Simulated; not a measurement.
# STM images of Ni(110)-(1x2) missing row

Constant-current images of Ni(110)-(1x2) missing row, simulated with PBE-D3(BJ), 10 × 24 k-points in the plane, at a sample bias of −1.2 V and +1.2 V. Heights count from the topmost atom.

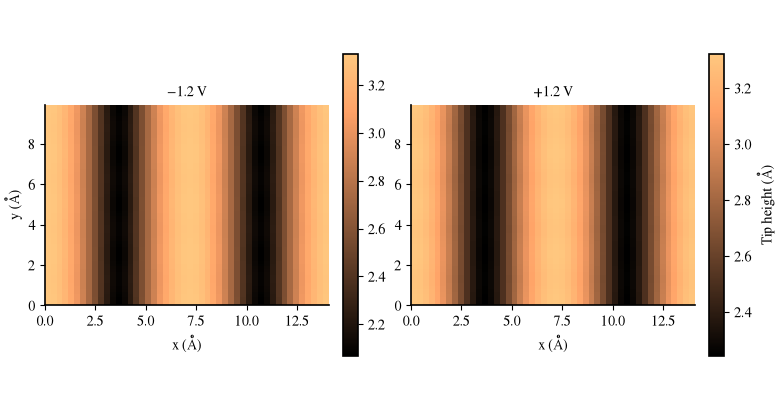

At −1.2 V, where electrons tunnel out of filled states of the sample, the tip stands highest along rows of Ni atoms, and its height varies by 1.26 Å. At +1.2 V, where electrons tunnel into empty states of the sample, the tip stands highest along rows of Ni atoms, and its height varies by 1.08 Å. Both polarities show the maximum at the same kind of site. The images rest on the density of states at the tip's centre (Tersoff–Hamann), without a real tip's shape or forces.

The run (SCF and DOS, PBE-D3(BJ), spin-polarised, Ni, 9 atoms, k-mesh 10×24×1, cutoff 420 eV) took 7.7 min on 4 threads of Arm Neoverse V2, shared host.
